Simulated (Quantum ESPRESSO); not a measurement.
# Band extrema and thermoelectric coefficients of GaN, part 4 of 5

How do electrons and holes move in GaN? Find the band edges, their curvature and the transport coefficients against doping.

Quantum ESPRESSO 7.5; DFT PBEsol, scalar-relativistic, plane waves, GBRV ultrasoft pseudopotentials.

So far, gap on the ground-state mesh (eV): step 2 (a first look on a coarse mesh) 1.71; step 3 (relaxing the structure) 1.73. The relaxed cell has a = 4.496 Å (conventional setting).

## Step 5: Band mesh and path

A mesh of 18×18×18 points at fixed density shows where the extrema lie and feeds the interpolation.

The input, nscf.in:

```
&CONTROL
  verbosity = 'high'
  calculation = 'nscf'
  prefix      = 'x'
  outdir      = './tmp'
  pseudo_dir  = './pseudo'
/
&SYSTEM
  nbnd = 20
  ibrav       = 0
  nat         = 2
  ntyp        = 2
  ecutwfc     = 45.0
  ecutrho     = 270.0
  occupations = 'fixed'
/
&ELECTRONS
  diago_full_acc = .true.
  diago_thr_init = 1.0d-9
  conv_thr         = 1.0d-12
  mixing_beta      = 0.7
  electron_maxstep = 100
/
ATOMIC_SPECIES
 Ga     69.7230  Ga.upf
 N      14.0070  N.upf
CELL_PARAMETERS angstrom
     0.000000000    2.247900438    2.247900438
     2.247900438    0.000000000    2.247900438
     2.247900438    2.247900438    0.000000000
ATOMIC_POSITIONS crystal
 Ga     0.000000000   0.000000000   0.000000000
 N      0.250000000   0.250000000   0.250000000
K_POINTS automatic
 18 18 18 0 0 0
```

Launch:

```sh
$ OMP_NUM_THREADS=1 mpirun -n 8 pw.x -nk 8 -in nscf.in > nscf.out
```

The log of the run:

```text
[banner, memory and clock lines left out]
Program PWSCF v.7.5

     Atomic positions and unit cell read from directory:
     ./tmp/x.save/

     Message from routine setup:
     using ibrav=0 with symmetry is DISCOURAGED, use correct ibrav instead

     G-vector sticks info

     bravais-lattice index     =            0
     lattice parameter (alat)  =       6.0075  a.u.
     unit-cell volume          =     153.3055 (a.u.)^3
     number of atoms/cell      =            2
     number of atomic types    =            2
     number of electrons       =        24.00
     number of Kohn-Sham states=           20
     kinetic-energy cutoff     =      45.0000  Ry
     charge density cutoff     =     270.0000  Ry
     Exchange-correlation= SLA  PW   PSX  PSC
                           (   1   4  10   8   0   0   0)

     celldm(1)=   6.007461  celldm(2)=   0.000000  celldm(3)=   0.000000
     celldm(4)=   0.000000  celldm(5)=   0.000000  celldm(6)=   0.000000

     crystal axes: (cart. coord. in units of alat)
               a(1) = (   0.000000   0.707107   0.707107 )
               a(2) = (   0.707107   0.000000   0.707107 )
               a(3) = (   0.707107   0.707107   0.000000 )

     reciprocal axes: (cart. coord. in units 2 pi/alat)
               b(1) = ( -0.707107  0.707107  0.707107 )
               b(2) = (  0.707107 -0.707107  0.707107 )
               b(3) = (  0.707107  0.707107 -0.707107 )

     PseudoPot. # 1 for Ga read from file:
     ./pseudo/Ga.upf
     Pseudo is Ultrasoft + core correction, Zval = 19.0
     Using radial grid of  871 points,  6 beta functions with:
                l(1) =   0
                l(2) =   0
                l(3) =   1
                l(4) =   1
                l(5) =   2
                l(6) =   2
     Q(r) pseudized with  8 coefficients,  rinner =    1.250   1.250   1.250
                                                       1.250   1.250

     PseudoPot. # 2 for N  read from file:
     ./pseudo/N.upf
     Pseudo is Ultrasoft + core correction, Zval =  5.0
     Using radial grid of  729 points,  4 beta functions with:
                l(1) =   0
                l(2) =   0
                l(3) =   1
                l(4) =   1
     Q(r) pseudized with  8 coefficients,  rinner =    0.900   0.900   0.900

     atomic species   valence    mass     pseudopotential
     Ga               19.00    69.72300     Ga( 1.00)
     N                 5.00    14.00700     N ( 1.00)

     24 Sym. Ops. (no inversion) found

   Cartesian axes

     site n.     atom                  positions (alat units)
         1        Ga     tau(   1) = (   0.0000000   0.0000000   0.0000000  )
         2        N      tau(   2) = (   0.3535534   0.3535534   0.3535534  )

   Crystallographic axes

     site n.     atom                  positions (cryst. coord.)
         1        Ga     tau(   1) = (  0.0000000  0.0000000  0.0000000  )
         2        N      tau(   2) = (  0.2500000  0.2500000  0.2500000  )

     number of k points=   195
                       cart. coord. in units 2pi/alat
        k(    1) = (   0.0000000   0.0000000   0.0000000), wk =   0.0003429
        k(    2) = (   0.0392837   0.0392837  -0.0392837), wk =   0.0027435
        k(    3) = (   0.0785674   0.0785674  -0.0785674), wk =   0.0027435
        k(    4) = (   0.1178511   0.1178511  -0.1178511), wk =   0.0027435
        k(    5) = (   0.1571348   0.1571348  -0.1571348), wk =   0.0027435
        k(    6) = (   0.1964186   0.1964186  -0.1964186), wk =   0.0027435
        [...]

                       cryst. coord.
        k(    1) = (   0.0000000   0.0000000   0.0000000), wk =   0.0003429
        k(    2) = (  -0.0000000  -0.0000000   0.0555556), wk =   0.0027435
        k(    3) = (  -0.0000000  -0.0000000   0.1111111), wk =   0.0027435
        k(    4) = (   0.0000000   0.0000000   0.1666667), wk =   0.0027435
        k(    5) = (  -0.0000000  -0.0000000   0.2222222), wk =   0.0027435
        k(    6) = (  -0.0000000  -0.0000000   0.2777778), wk =   0.0027435
        [...]

     Dense  grid:    11575 G-vectors     FFT dimensions: (  32,  32,  32)

     Smooth grid:     6231 G-vectors     FFT dimensions: (  25,  25,  25)

     Dynamical RAM for                 wfc:       0.24 MB

     Dynamical RAM for     wfc (w. buffer):       0.24 MB

     Dynamical RAM for           str. fact:       0.35 MB

     Dynamical RAM for           local pot:       0.00 MB

     Dynamical RAM for          nlocal pot:       0.31 MB

     Dynamical RAM for                qrad:       2.64 MB

     Dynamical RAM for          rho,v,vnew:       1.28 MB

     Dynamical RAM for           G-vectors:       0.71 MB

     Dynamical RAM for          h,s,v(r/c):       0.07 MB

     Dynamical RAM for          <psi|beta>:       0.01 MB

     Dynamical RAM for                 psi:       0.48 MB

     Dynamical RAM for                hpsi:       0.48 MB

     Dynamical RAM for                spsi:       0.48 MB

     Dynamical RAM for      wfcinit/wfcrot:       0.49 MB

     Dynamical RAM for           addusdens:       4.28 MB

     Check: negative core charge=   -0.000001

     The potential is recalculated from file :
     ./tmp/x.save/charge-density

     Starting wfcs are   16 randomized atomic wfcs +    4 random wfcs

     Band Structure Calculation
     Davidson diagonalization with overlap

     Computing kpt #:     1  of    25 on this pool

     Computing kpt #:     2  of    25 on this pool

     Computing kpt #:     3  of    25 on this pool

     Computing kpt #:     4  of    25 on this pool

     Computing kpt #:     5  of    25 on this pool

     Computing kpt #:     6  of    25 on this pool

     Computing kpt #:     7  of    25 on this pool

     Computing kpt #:     8  of    25 on this pool

     Computing kpt #:     9  of    25 on this pool

     Computing kpt #:    10  of    25 on this pool

     Computing kpt #:    11  of    25 on this pool

     Computing kpt #:    12  of    25 on this pool

     Computing kpt #:    13  of    25 on this pool

     Computing kpt #:    14  of    25 on this pool

     Computing kpt #:    15  of    25 on this pool

     Computing kpt #:    16  of    25 on this pool

     Computing kpt #:    17  of    25 on this pool

     Computing kpt #:    18  of    25 on this pool

     Computing kpt #:    19  of    25 on this pool

     Computing kpt #:    20  of    25 on this pool

     Computing kpt #:    21  of    25 on this pool

     Computing kpt #:    22  of    25 on this pool

     Computing kpt #:    23  of    25 on this pool

     Computing kpt #:    24  of    25 on this pool

     Computing kpt #:    25  of    25 on this pool

     ethr =  1.00E-09,  avg # of iterations = 26.5

     End of band structure calculation

          k = 0.0000 0.0000 0.0000 (   749 PWs)   bands (ev):

   -81.6765 -81.6765 -81.6765  -5.1748  -2.6008  -2.6008  -2.6008  -2.2661
    -2.2661  10.8184  10.8184  10.8184  12.5506  21.0766  21.0766  21.0766
    28.2956  29.5047  29.5047  29.5047

          k = 0.0393 0.0393-0.0393 (   773 PWs)   bands (ev):

   -81.6773 -81.6769 -81.6769  -5.1384  -2.5962  -2.5962  -2.5902  -2.2667
    -2.2667  10.3899  10.7834  10.7834  12.9016  20.8971  21.1327  21.1327
    28.4406  28.8357  28.8357  29.3863

          k = 0.0786 0.0786-0.0786 (   785 PWs)   bands (ev):

   -81.6778 -81.6773 -81.6773  -5.0340  -2.5836  -2.5836  -2.5539  -2.2678
    -2.2678   9.5240  10.6852  10.6852  13.5350  20.4753  21.2766  21.2766
    28.0554  28.0554  28.0915  30.0179

          k = 0.1179 0.1179-0.1179 (   791 PWs)   bands (ev):

   -81.6781 -81.6776 -81.6776  -4.8770  -2.5656  -2.5656  -2.4783  -2.2678
    -2.2678   8.5171  10.5407  10.5407  14.1526  20.0156  21.4394  21.4394
    27.4428  27.5556  27.5556  31.3093

     [... levels at further points cut ...]
          k =-0.7071 0.3143-0.0000 (   772 PWs)   bands (ev):

   -81.6782 -81.6781 -81.6780  -4.0229  -2.4509  -2.4164  -2.2660  -2.2478
    -0.2817   5.0176   7.0762   7.1103  16.8149  19.1748  21.2156  21.8086
    26.0225  30.1656  34.3815  34.9940

     highest occupied, lowest unoccupied level (ev):    10.8184   12.5506

     XML data file, pseudopotentials, collected wavefunctions
```

Elapsed: 7.2 s, on 8 MPI ranks of Arm Neoverse N1, shared host; peak memory 0.08 GiB; 56 s of CPU time.

This step gave:

```yaml
gap_on_the_band_mesh: 1.732 eV
```

## Step 6: Bands along a path

The levels are followed along a path through the zone.

A path through the symmetry points, for the eye.

bands.in, as its differences from nscf.in of step 5:

```diff
@@ -2,3 +2,3 @@
   verbosity = 'high'
-  calculation = 'nscf'
+  calculation = 'bands'
   prefix      = 'x'
@@ -33,3 +33,12 @@
  N      0.250000000   0.250000000   0.250000000
-K_POINTS automatic
- 18 18 18 0 0 0
+K_POINTS crystal
+ 50
+   0.000000000  0.000000000  0.000000000 1
+  -0.062500000 -0.062500000  0.000000000 1
+  -0.125000000 -0.125000000  0.000000000 1
+  -0.187500000 -0.187500000  0.000000000 1
+  -0.250000000 -0.250000000  0.000000000 1
+  -0.312500000 -0.312500000  0.000000000 1
+  -0.375000000 -0.375000000  0.000000000 1
+  -0.437500000 -0.437500000  0.000000000 1
+      [... 42 more points cut here ...]
```

Launch:

```sh
$ OMP_NUM_THREADS=1 mpirun -n 8 pw.x -nk 8 -in bands.in > bands.out
```

The log of the run:

```text
[banner, memory and clock lines left out]
Program PWSCF v.7.5

     Atomic positions and unit cell read from directory:
     ./tmp/x.save/

     Message from routine setup:
     using ibrav=0 with symmetry is DISCOURAGED, use correct ibrav instead

     G-vector sticks info

     bravais-lattice index     =            0
     lattice parameter (alat)  =       6.0075  a.u.
     unit-cell volume          =     153.3055 (a.u.)^3
     number of atoms/cell      =            2
     number of atomic types    =            2
     number of electrons       =        24.00
     number of Kohn-Sham states=           20
     kinetic-energy cutoff     =      45.0000  Ry
     charge density cutoff     =     270.0000  Ry
     Exchange-correlation= SLA  PW   PSX  PSC
                           (   1   4  10   8   0   0   0)

     celldm(1)=   6.007461  celldm(2)=   0.000000  celldm(3)=   0.000000
     celldm(4)=   0.000000  celldm(5)=   0.000000  celldm(6)=   0.000000

     crystal axes: (cart. coord. in units of alat)
               a(1) = (   0.000000   0.707107   0.707107 )
               a(2) = (   0.707107   0.000000   0.707107 )
               a(3) = (   0.707107   0.707107   0.000000 )

     reciprocal axes: (cart. coord. in units 2 pi/alat)
               b(1) = ( -0.707107  0.707107  0.707107 )
               b(2) = (  0.707107 -0.707107  0.707107 )
               b(3) = (  0.707107  0.707107 -0.707107 )

     PseudoPot. # 1 for Ga read from file:
     ./pseudo/Ga.upf
     Pseudo is Ultrasoft + core correction, Zval = 19.0
     Using radial grid of  871 points,  6 beta functions with:
                l(1) =   0
                l(2) =   0
                l(3) =   1
                l(4) =   1
                l(5) =   2
                l(6) =   2
     Q(r) pseudized with  8 coefficients,  rinner =    1.250   1.250   1.250
                                                       1.250   1.250

     PseudoPot. # 2 for N  read from file:
     ./pseudo/N.upf
     Pseudo is Ultrasoft + core correction, Zval =  5.0
     Using radial grid of  729 points,  4 beta functions with:
                l(1) =   0
                l(2) =   0
                l(3) =   1
                l(4) =   1
     Q(r) pseudized with  8 coefficients,  rinner =    0.900   0.900   0.900

     atomic species   valence    mass     pseudopotential
     Ga               19.00    69.72300     Ga( 1.00)
     N                 5.00    14.00700     N ( 1.00)

     24 Sym. Ops. (no inversion) found

   Cartesian axes

     site n.     atom                  positions (alat units)
         1        Ga     tau(   1) = (   0.0000000   0.0000000   0.0000000  )
         2        N      tau(   2) = (   0.3535534   0.3535534   0.3535534  )

   Crystallographic axes

     site n.     atom                  positions (cryst. coord.)
         1        Ga     tau(   1) = (  0.0000000  0.0000000  0.0000000  )
         2        N      tau(   2) = (  0.2500000  0.2500000  0.2500000  )

     number of k points=    50
                       cart. coord. in units 2pi/alat
        k(    1) = (   0.0000000   0.0000000   0.0000000), wk =   0.0400000
        k(    2) = (   0.0000000   0.0000000  -0.0883883), wk =   0.0400000
        k(    3) = (   0.0000000   0.0000000  -0.1767767), wk =   0.0400000
        k(    4) = (  -0.0000000   0.0000000  -0.2651650), wk =   0.0400000
        k(    5) = (   0.0000000   0.0000000  -0.3535534), wk =   0.0400000
        k(    6) = (   0.0000000  -0.0000000  -0.4419417), wk =   0.0400000
        [...]

                       cryst. coord.
        k(    1) = (   0.0000000   0.0000000   0.0000000), wk =   0.0400000
        k(    2) = (  -0.0625000  -0.0625000   0.0000000), wk =   0.0400000
        k(    3) = (  -0.1250000  -0.1250000   0.0000000), wk =   0.0400000
        k(    4) = (  -0.1875000  -0.1875000   0.0000000), wk =   0.0400000
        k(    5) = (  -0.2500000  -0.2500000   0.0000000), wk =   0.0400000
        k(    6) = (  -0.3125000  -0.3125000   0.0000000), wk =   0.0400000
        [...]

     Dense  grid:    11575 G-vectors     FFT dimensions: (  32,  32,  32)

     Smooth grid:     6231 G-vectors     FFT dimensions: (  25,  25,  25)

     Dynamical RAM for                 wfc:       0.24 MB

     Dynamical RAM for     wfc (w. buffer):       0.24 MB

     Dynamical RAM for           str. fact:       0.35 MB

     Dynamical RAM for           local pot:       0.00 MB

     Dynamical RAM for          nlocal pot:       0.31 MB

     Dynamical RAM for                qrad:       2.64 MB

     Dynamical RAM for          rho,v,vnew:       1.28 MB

     Dynamical RAM for           G-vectors:       0.71 MB

     Dynamical RAM for          h,s,v(r/c):       0.07 MB

     Dynamical RAM for          <psi|beta>:       0.01 MB

     Dynamical RAM for                 psi:       0.48 MB

     Dynamical RAM for                hpsi:       0.48 MB

     Dynamical RAM for                spsi:       0.48 MB

     Dynamical RAM for      wfcinit/wfcrot:       0.49 MB

     Dynamical RAM for           addusdens:       4.28 MB

     Check: negative core charge=   -0.000001

     The potential is recalculated from file :
     ./tmp/x.save/charge-density

     Starting wfcs are   16 randomized atomic wfcs +    4 random wfcs

     Band Structure Calculation
     Davidson diagonalization with overlap

     Computing kpt #:     1  of     7 on this pool

     Computing kpt #:     2  of     7 on this pool

     Computing kpt #:     3  of     7 on this pool

     Computing kpt #:     4  of     7 on this pool

     Computing kpt #:     5  of     7 on this pool

     Computing kpt #:     6  of     7 on this pool

     Computing kpt #:     7  of     7 on this pool

     ethr =  1.00E-09,  avg # of iterations = 25.1

     End of band structure calculation

          k = 0.0000 0.0000 0.0000 (   749 PWs)   bands (ev):

   -81.6765 -81.6765 -81.6765  -5.1748  -2.6008  -2.6008  -2.6008  -2.2661
    -2.2661  10.8184  10.8184  10.8184  12.5506  21.0766  21.0766  21.0766
    28.2956  29.5047  29.5047  29.5047

          k = 0.0000 0.0000-0.0884 (   785 PWs)   bands (ev):

   -81.6778 -81.6772 -81.6772  -5.1136  -2.5902  -2.5902  -2.5887  -2.2709
    -2.2631  10.2762  10.6870  10.6870  13.1091  20.7090  21.2092  21.2092
    27.4355  28.9701  29.7803  29.7803

          k = 0.0000 0.0000-0.1768 (   789 PWs)   bands (ev):

   -81.6780 -81.6775 -81.6775  -4.9414  -2.5595  -2.5595  -2.5464  -2.2807
    -2.2545   9.3344  10.3300  10.3300  14.0629  19.8580  21.5805  21.5805
    25.2241  30.4073  30.5926  30.5926

          k =-0.0000 0.0000-0.2652 (   785 PWs)   bands (ev):

   -81.6782 -81.6775 -81.6775  -4.6949  -2.5120  -2.5120  -2.4714  -2.2650
    -2.2416   8.3508   9.8349   9.8349  14.9193  18.9073  22.1287  22.1287
    23.4314  31.3636  31.8992  31.8992

     [... levels at further points cut ...]
          k = 0.0000 0.0000-0.7071 (   790 PWs)   bands (ev):

   -81.6787 -81.6785 -81.6785  -4.0251  -2.5163  -2.2851  -2.2851  -2.1865
    -0.5755   4.6019   8.0575   8.0575  14.0481  17.4117  22.4376  24.7792
    24.7792  32.6172  35.4530  36.3902

     XML data file, pseudopotentials, collected wavefunctions
```

Elapsed: 2.9 s, on 8 MPI ranks; peak memory 0.08 GiB; 22 s of CPU time.

Electronic bands along the path, in eV, zero at the Fermi or highest occupied level of the dense run; v1 is the highest filled band, c1 the lowest empty one:

```tsv
point	v3	v2	v1	c1	c2
Γ	0.00	0.00	0.00	1.73	10.26
X	-6.22	-2.76	-2.76	3.23	6.59
U	-5.96	-4.35	-2.22	4.89	7.86
jump to K	-5.96	-4.35	-2.22	4.89	7.86
Γ	0.00	0.00	0.00	1.73	10.26
L	-7.16	-0.99	-0.99	4.61	8.66
W	-5.78	-3.78	-3.73	6.13	8.42
X	-6.22	-2.76	-2.76	3.23	6.59
```

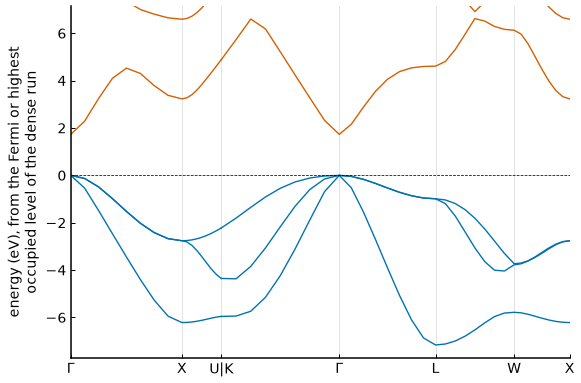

Electronic bands along the path; lines of filled and empty bands in two colours.

The path shows a direct gap of 1.73 eV (valence top at Γ, conduction bottom at Γ).

(Part 4 of 5 ends here.)

[Launcher and loader lines and one remark on files are left out of these logs.]

[Logs are printed without paths, hosts, clocks, repeated set-up lines and the standing remarks that a program may print on its own settings, such as how far it seeks lower states.]

[Hosts, paths, dates, database ids (printed as entryN), source tags and the programs' standing remarks are cut or masked in the printed files.]
